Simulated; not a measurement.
**Geometry relaxation, with input and output: MoPd₂ (part 1 of 2)**

System: MoPd₂ (P6/mmm, 3 atoms in the cell).
Method: DFT PBE, scalar-relativistic, plane waves, PAW, no spin polarisation.

The structure was made by swapping elements on the sites of another compound; it need not be a known phase. It belongs to a series of runs on one base structure; here: TbCd2 type (P6/mmm, No. 191).

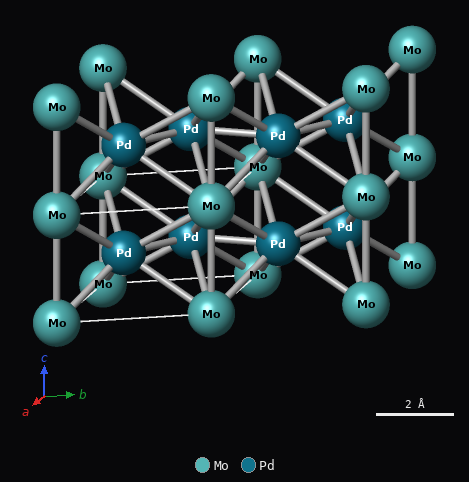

The input geometry (ball-and-stick view of the cell of the calculation, repeated 1 × 2 × 2, seen slightly off an axis).

**Results in brief**

```csv
quantity,value
outcome,converged
space group (tolerance 0.01 Å),P6/mmm (191)
electrons treated,50
free energy,−18901.6866 eV
Fermi energy,19.975 eV
gap on the k-point mesh,none (metallic)
pressure,0.17 GPa
final volume,45.71 Å³
largest force (length of the vector) at the end,under 0.001 eV/Å
final cell,"a = 4.464 Å, b = 4.464 Å, c = 2.649 Å, α = 90.00°, β = 90.00°, γ = 120.00°"
hardware,"1 thread of Arm Neoverse V1, 24 GiB of memory available, shared host"
wall time,14 s
peak memory,0.33 GiB
```

**Input file**
```yaml
crystal:
  lattice:
    - [4.130527089, 0.0, 0.0]
    - [-2.0652635446, 3.5771413902, 0.0]
    - [0.0, 0.0, 2.905264883]
  atoms:
    - { symbol: Mo, position: [0.0, 0.0, 0.0] }
    - { symbol: Pd, position: [0.3333333333, 0.6666666667, 0.5] }
    - { symbol: Pd, position: [0.6666666667, 0.3333333333, 0.5] }
basis:
  ecutwfc: 420
kpoints:
  mp_grid: { grid: [6, 6, 6] }
hamiltonian:
  xc: pbe
scf:
  occupations: { method: gaussian, width: 0.1 }
  lower_state_search: "off"
output:
  forces: true
  stress: true
  eigenvalues: true
relax:
  adjacent_minimum: "off"
  f_tol: 0.04
  max_steps: 70
  cell: { stress_tol: 0.4 }
```

Command:
```bash
dft run input.yaml --threads 1 --pin off --max-ram 2560MiB --backend cpu --events-out ev --progress --plain --runs-dir out
```

**The program's output**
```
Engine: dft, aarch64-unknown-linux-gnu
Pseudopotentials: kind: paw
Pseudopotential: Mo, paw, valence charge 14, recommended cutoff 420 eV (normal), Mo.paw
Pseudopotential: Pd, paw, valence charge 18, recommended cutoff 420 eV (normal), Pd.paw
Functional definition: PBE
  parameter kappa = 0.804
  parameter beta = 0.06672455060314922
  exchange = pbe_x(kappa = kappa, mu = beta*pi^2/3)
  correlation = pbe_c(beta = beta)
Crystal: 3 atoms, lattice volume = 42.927 Å³
Basis set: ecut = 420 eV, 825 PW (Γ), exchange–correlation on 60×60×40 points (8 copies of the dense FFT grid, shifted against one another)
Bands: 30, of which v1, the nominal top of the filled ones, is band 25 counted from 1 (24 counted from 0)
Symmetry: 24 space group operations
Space group: P6/mmm (ITA 191), of the structure as read, at distance tolerance 3.5e-5 Å
k-points: 28 of 216
Non-local potential: Mo, projectors of the file, l = 0: 3, l = 1: 2, l = 2: 2, l = 3: 1
Non-local potential: Pd, projectors of the file, l = 0: 2, l = 1: 2, l = 2: 2, l = 3: 1
PAW form: soft (Blöchl's): semilocal exchange-correlation on the pseudo side does not see the compensation charge
PAW one-centre angular grid: Mo, 590 points (default); XC on 64 Gauss nodes
PAW one-centre angular grid: Pd, 590 points (default); XC on 64 Gauss nodes
Initial density: superposition of atomic densities (neutral atoms: chi_scale 0, normalization atom), corrected by the library's trained network
Initial wavefunctions: pseudopotential atomic-orbital guess
Functional: x = pbe(κ = 0.804, μ = 0.2195149727645171), c = pbe(β = 0.06672455060314922)
SCF iter   1: F=—  HF=-18900.488348 eV  |F-HF|=—  |Δ(HF+E_count)|=         —  Δρ=7.61e-3  dr2=1.45e-2  ethr=1.77e-3  ⟨swp⟩=5.3  Hψ=3264  notcnv=0
preconditioner: auto → Kerker (q_TF=auto, 2.799 Å⁻¹)  [metal: Δε(μ)=0.040 eV  Ē_g=6.141 eV  σ=0.100 eV  W_gap=0.22  n_scr=20 (ndim 8)  ℏωp=28.9 eV  f_vac=0.000  D(μ)=2.98/eV (n_scr^D=32)]
SCF iter   2: F=—  HF=-18900.487733 eV  |F-HF|=—  |Δ(HF+E_count)|=   6.15e-4  Δρ=3.85e-3  dr2=3.16e-3  ethr=2.89e-5  ⟨swp⟩=1.4  Hψ=1121  notcnv=0
SCF iter   3: F=—  HF=-18900.487882 eV  |F-HF|=—  |Δ(HF+E_count)|=   1.49e-4  Δρ=7.50e-4  dr2=1.29e-4  ethr=6.33e-6  ⟨swp⟩=2.1  Hψ=1173  notcnv=0
SCF iter   4: F=—  HF=-18900.487897 eV  |F-HF|=—  |Δ(HF+E_count)|=   1.48e-5  Δρ=1.21e-4  dr2=3.74e-6  ethr=2.58e-7  ⟨swp⟩=2.0  Hψ=1149  notcnv=0
SCF iter   5: F=—  HF=-18900.487910 eV  |F-HF|=—  |Δ(HF+E_count)|=   1.25e-5  Δρ=2.40e-5  dr2=1.33e-7  ethr=7.47e-9  ⟨swp⟩=2.5  Hψ=1264  notcnv=0
SCF iter   6: F=-18900.487910 eV  HF=-18900.487910 eV  |F-HF|=1.79e-9  |Δ(HF+E_count)|=   5.06e-8  Δρ=4.18e-6  dr2=6.67e-9  ethr=2.00e-10  ⟨swp⟩=5.5  Hψ=2799  notcnv=0
SCF 1 converged in 6 iterations: F = -18900.487910 eV  dr2 = 6.67e-9
  greatest PAW one-centre occupation: 0.999 electrons in one spin orbital (limit 2), on the Pd atom at site 2 (counted from 0), in its partial waves of l = 0
relax step   1: F+E_penalty+E_count = -18900.48790964 eV  Δ(F+E_penalty+E_count) = +0.000e0 eV  max|allowed force component| = 5.705e-17 eV/Å  Δτ_max = 0.0000 Å  P = +26.087 GPa  Ω = 42.927 Å³  (6 SCF iters, dr2 threshold 1.00e-7 eV, accepted)
Crystal: 3 atoms, lattice volume = 45.924 Å³
Basis set: ecut = 420 eV, 915 PW (Γ), exchange–correlation on 60×60×40 points (8 copies of the dense FFT grid, shifted against one another)
Initial density: handed on by an earlier stage of this run
Initial wavefunctions: those handed on with the density
iter 1 solved again at ethr=3.61e-4 eV; its pass at ethr=3.10e-3 eV (dr2=1.81e-1 eV) is discarded
SCF iter   1: F=—  HF=-18901.393382 eV  |F-HF|=—  |Δ(HF+E_count)|=         —  Δρ=1.77e-2  dr2=1.81e-1  ethr=3.61e-4  ⟨swp⟩=1.0  Hψ=4478  notcnv=0
preconditioner: auto → none  [metal: Δε(μ)=0.090 eV  Ē_g=5.722 eV  σ=0.100 eV  W_gap=0.43  n_scr=8 (ndim 8)  ℏωp=27.9 eV  f_vac=0.000  D(μ)=2.35/eV (n_scr^D=26)]
SCF iter   2: F=—  HF=-18901.371162 eV  |F-HF|=—  |Δ(HF+E_count)|=   2.22e-2  Δρ=7.45e-3  dr2=3.32e-2  ethr=3.61e-4  ⟨swp⟩=1.0  Hψ=840  notcnv=0
SCF iter   3: F=—  HF=-18901.367417 eV  |F-HF|=—  |Δ(HF+E_count)|=   3.74e-3  Δρ=8.57e-4  dr2=1.10e-4  ethr=6.64e-5  ⟨swp⟩=1.4  Hψ=861  notcnv=0
SCF iter   4: F=—  HF=-18901.367461 eV  |F-HF|=—  |Δ(HF+E_count)|=   4.40e-5  Δρ=1.90e-4  dr2=6.13e-6  ethr=2.19e-7  ⟨swp⟩=2.0  Hψ=1198  notcnv=0
SCF iter   5: F=—  HF=-18901.367462 eV  |F-HF|=—  |Δ(HF+E_count)|=   6.76e-7  Δρ=4.52e-5  dr2=4.82e-7  ethr=1.23e-8  ⟨swp⟩=2.0  Hψ=1437  notcnv=0
SCF iter   6: F=-18901.367462 eV  HF=-18901.367462 eV  |F-HF|=1.53e-8  |Δ(HF+E_count)|=   3.84e-8  Δρ=9.00e-6  dr2=2.66e-8  ethr=6.00e-10  ⟨swp⟩=4.8  Hψ=3090  notcnv=0
SCF 2 converged in 6 iterations: F = -18901.367462 eV  dr2 = 2.66e-8
relax step   2: F+E_penalty+E_count = -18901.36746203 eV  Δ(F+E_penalty+E_count) = -8.796e-1 eV  max|allowed force component| = 4.626e-17 eV/Å  Δτ_max = 0.0000 Å  P = +1.786 GPa  Ω = 45.924 Å³  energy of the carried Pulay correction = -1.726e-3 eV  (6 SCF iters, dr2 threshold 3.00e-7 eV, accepted)
Crystal: 3 atoms, lattice volume = 45.279 Å³
Basis set: ecut = 420 eV, 903 PW (Γ), exchange–correlation on 60×60×40 points (8 copies of the dense FFT grid, shifted against one another)
iter 1 solved again at ethr=5.93e-5 eV; its pass at ethr=3.10e-3 eV (dr2=2.97e-2 eV) is discarded
SCF iter   1: F=—  HF=-18901.659360 eV  |F-HF|=—  |Δ(HF+E_count)|=         —  Δρ=8.46e-3  dr2=2.95e-2  ethr=5.93e-5  ⟨swp⟩=1.3  Hψ=4197  notcnv=0
preconditioner: auto → none  [metal: Δε(μ)=0.097 eV  Ē_g=5.710 eV  σ=0.100 eV  W_gap=0.46  n_scr=8 (ndim 8)  ℏωp=28.1 eV  f_vac=0.000  D(μ)=2.53/eV (n_scr^D=26)]
SCF iter   2: F=—  HF=-18901.655950 eV  |F-HF|=—  |Δ(HF+E_count)|=   3.41e-3  Δρ=3.36e-3  dr2=3.29e-3  ethr=5.89e-5  ⟨swp⟩=1.0  Hψ=840  notcnv=0
SCF iter   3: F=—  HF=-18901.655763 eV  |F-HF|=—  |Δ(HF+E_count)|=   1.87e-4  Δρ=8.80e-4  dr2=2.56e-4  ethr=6.57e-6  ⟨swp⟩=1.1  Hψ=844  notcnv=0
SCF iter   4: F=—  HF=-18901.655754 eV  |F-HF|=—  |Δ(HF+E_count)|=   8.76e-6  Δρ=1.04e-4  dr2=2.53e-6  ethr=5.12e-7  ⟨swp⟩=2.0  Hψ=1119  notcnv=0
iter 5 did not close the SCF: its close was put off for the readings that it lacked (scf_convergence_deferred on its scf_iter line)
SCF iter   5: F=-18901.655755 eV  HF=-18901.655755 eV  |F-HF|=6.53e-8  |Δ(HF+E_count)|=   7.74e-7  Δρ=2.38e-5  dr2=8.68e-8  ethr=5.07e-9  ⟨swp⟩=2.3  Hψ=1268  notcnv=0
SCF iter   6: F=-18901.655755 eV  HF=-18901.655755 eV  |F-HF|=7.68e-10  |Δ(HF+E_count)|=   7.52e-8  Δρ=3.45e-6  dr2=1.92e-9  ethr=1.74e-10  ⟨swp⟩=2.0  Hψ=2692  notcnv=0
SCF 3 converged in 6 iterations: F = -18901.655755 eV  dr2 = 1.92e-9
relax step   3: F+E_penalty+E_count = -18901.65575510 eV  Δ(F+E_penalty+E_count) = -2.883e-1 eV  max|allowed force component| = 2.159e-17 eV/Å  Δτ_max = 0.0000 Å  P = +2.268 GPa  Ω = 45.279 Å³  energy of the carried Pulay correction = -1.652e-3 eV  (6 SCF iters, dr2 threshold 3.00e-7 eV, accepted)
Crystal: 3 atoms, lattice volume = 45.262 Å³
Basis set: ecut = 420 eV, 927 PW (Γ), exchange–correlation on 60×60×40 points (8 copies of the dense FFT grid, shifted against one another)
iter 1 solved again at ethr=2.12e-6 eV; its pass at ethr=3.10e-3 eV (dr2=1.06e-3 eV) is discarded
SCF iter   1: F=—  HF=-18901.679428 eV  |F-HF|=—  |Δ(HF+E_count)|=         —  Δρ=2.55e-3  dr2=1.08e-3  ethr=2.12e-6  ⟨swp⟩=2.0  Hψ=4370  notcnv=0
preconditioner: auto → none  [metal: Δε(μ)=0.133 eV  Ē_g=5.776 eV  σ=0.100 eV  W_gap=0.49  n_scr=8 (ndim 8)  ℏωp=28.1 eV  f_vac=0.000  D(μ)=2.76/eV (n_scr^D=32)]
SCF iter   2: F=—  HF=-18901.679282 eV  |F-HF|=—  |Δ(HF+E_count)|=   1.46e-4  Δρ=1.12e-3  dr2=1.06e-4  ethr=2.12e-6  ⟨swp⟩=2.5  Hψ=1213  notcnv=0
SCF iter   3: F=—  HF=-18901.679287 eV  |F-HF|=—  |Δ(HF+E_count)|=   4.58e-6  Δρ=2.99e-4  dr2=1.12e-5  ethr=2.11e-7  ⟨swp⟩=1.5  Hψ=1042  notcnv=0
SCF iter   4: F=—  HF=-18901.679289 eV  |F-HF|=—  |Δ(HF+E_count)|=   2.58e-6  Δρ=3.65e-5  dr2=3.58e-7  ethr=2.25e-8  ⟨swp⟩=2.1  Hψ=1152  notcnv=0
iter 5 did not close the SCF: its close was put off for the readings that it lacked (scf_convergence_deferred on its scf_iter line)
SCF iter   5: F=-18901.679289 eV  HF=-18901.679289 eV  |F-HF|=3.03e-9  |Δ(HF+E_count)|=   3.51e-8  Δρ=7.81e-6  dr2=9.51e-9  ethr=7.16e-10  ⟨swp⟩=2.5  Hψ=1404  notcnv=0
SCF iter   6: F=-18901.679289 eV  HF=-18901.679289 eV  |F-HF|=5.46e-11  |Δ(HF+E_count)|=   4.06e-9  Δρ=1.20e-6  dr2=2.17e-10  ethr=1.90e-11  ⟨swp⟩=1.6  Hψ=2502  notcnv=0
SCF 4 converged in 6 iterations: F = -18901.679289 eV  dr2 = 2.17e-10
relax step   4: F+E_penalty+E_count = -18901.67928939 eV  Δ(F+E_penalty+E_count) = -2.353e-2 eV  max|allowed force component| = 5.474e-17 eV/Å  Δτ_max = 0.0000 Å  P = +2.254 GPa  Ω = 45.262 Å³  energy of the carried Pulay correction = -1.747e-3 eV  (6 SCF iters, dr2 threshold 3.00e-7 eV, accepted)
Crystal: 3 atoms, lattice volume = 45.831 Å³
iter 1 solved again at ethr=1.80e-5 eV; its pass at ethr=3.10e-3 eV (dr2=9.00e-3 eV) is discarded
SCF iter   1: F=—  HF=-18901.684462 eV  |F-HF|=—  |Δ(HF+E_count)|=         —  Δρ=3.02e-3  dr2=9.29e-3  ethr=1.80e-5  ⟨swp⟩=1.2  Hψ=3628  notcnv=0
preconditioner: auto → none  [metal: Δε(μ)=0.020 eV  Ē_g=5.664 eV  σ=0.100 eV  W_gap=0.11  n_scr=8 (ndim 8)  ℏωp=28.0 eV  f_vac=0.000  D(μ)=2.68/eV (n_scr^D=32)]
SCF iter   2: F=—  HF=-18901.683527 eV  |F-HF|=—  |Δ(HF+E_count)|=   9.34e-4  Δρ=1.09e-3  dr2=1.26e-3  ethr=1.80e-5  ⟨swp⟩=1.0  Hψ=840  notcnv=0
SCF iter   3: F=—  HF=-18901.683372 eV  |F-HF|=—  |Δ(HF+E_count)|=   1.55e-4  Δρ=2.86e-4  dr2=4.88e-5  ethr=2.53e-6  ⟨swp⟩=1.5  Hψ=865  notcnv=0
SCF iter   4: F=—  HF=-18901.683359 eV  |F-HF|=—  |Δ(HF+E_count)|=   1.33e-5  Δρ=5.20e-5  dr2=4.40e-7  ethr=9.75e-8  ⟨swp⟩=2.0  Hψ=1159  notcnv=0
iter 5 did not close the SCF: its close was put off for the readings that it lacked (scf_convergence_deferred on its scf_iter line)
SCF iter   5: F=-18901.683359 eV  HF=-18901.683359 eV  |F-HF|=2.04e-9  |Δ(HF+E_count)|=   1.32e-7  Δρ=6.47e-6  dr2=9.72e-9  ethr=8.81e-10  ⟨swp⟩=2.2  Hψ=1432  notcnv=0
SCF iter   6: F=-18901.683359 eV  HF=-18901.683359 eV  |F-HF|=1.35e-10  |Δ(HF+E_count)|=   2.37e-9  Δρ=1.10e-6  dr2=1.82e-10  ethr=1.94e-11  ⟨swp⟩=1.9  Hψ=2436  notcnv=0
SCF 5 converged in 6 iterations: F = -18901.683359 eV  dr2 = 1.82e-10
relax step   5: F+E_penalty+E_count = -18901.68335897 eV  Δ(F+E_penalty+E_count) = -4.070e-3 eV  max|allowed force component| = 4.240e-17 eV/Å  Δτ_max = 0.0000 Å  P = -0.572 GPa  Ω = 45.831 Å³  energy of the carried Pulay correction = -2.002e-3 eV  (6 SCF iters, dr2 threshold 3.00e-7 eV, accepted)
Crystal: 3 atoms, lattice volume = 45.709 Å³
iter 1 solved again at ethr=8.39e-7 eV; its pass at ethr=3.10e-3 eV (dr2=4.19e-4 eV) is discarded
SCF iter   1: F=—  HF=-18901.683692 eV  |F-HF|=—  |Δ(HF+E_count)|=         —  Δρ=6.72e-4  dr2=4.47e-4  ethr=8.39e-7  ⟨swp⟩=1.1  Hψ=2929  notcnv=0
preconditioner: auto → none  [metal: Δε(μ)=0.022 eV  Ē_g=5.659 eV  σ=0.100 eV  W_gap=0.12  n_scr=8 (ndim 8)  ℏωp=28.0 eV  f_vac=0.000  D(μ)=2.72/eV (n_scr^D=32)]
SCF iter   2: F=—  HF=-18901.683649 eV  |F-HF|=—  |Δ(HF+E_count)|=   4.31e-5  Δρ=2.32e-4  dr2=5.85e-5  ethr=8.39e-7  ⟨swp⟩=1.0  Hψ=840  notcnv=0
SCF iter   3: F=—  HF=-18901.683632 eV  |F-HF|=—  |Δ(HF+E_count)|=   1.71e-5  Δρ=5.69e-5  dr2=2.21e-6  ethr=1.17e-7  ⟨swp⟩=1.4  Hψ=858  notcnv=0
iter 4 did not close the SCF: its close was put off for the readings that it lacked (scf_convergence_deferred on its scf_iter line)
SCF iter   4: F=-18901.683632 eV  HF=-18901.683632 eV  |F-HF|=2.15e-9  |Δ(HF+E_count)|=   1.94e-7  Δρ=1.04e-5  dr2=1.81e-8  ethr=4.41e-9  ⟨swp⟩=2.1  Hψ=1141  notcnv=0
iter 5 did not close the SCF: its close was put off for the readings that it lacked (scf_convergence_deferred on its scf_iter line)
SCF iter   5: F=-18901.683632 eV  HF=-18901.683632 eV  |F-HF|=5.86e-10  |Δ(HF+E_count)|=   6.14e-9  Δρ=1.55e-6  dr2=9.28e-10  ethr=3.61e-11  ⟨swp⟩=2.2  Hψ=1284  notcnv=0
SCF iter   6: F=-18901.683632 eV  HF=-18901.683632 eV  |F-HF|=0.00e0  |Δ(HF+E_count)|=  3.64e-12  Δρ=2.86e-7  dr2=1.81e-11  ethr=1.86e-12  ⟨swp⟩=1.0  Hψ=2223  notcnv=0
SCF 6 converged in 6 iterations: F = -18901.683632 eV  dr2 = 1.81e-11
```
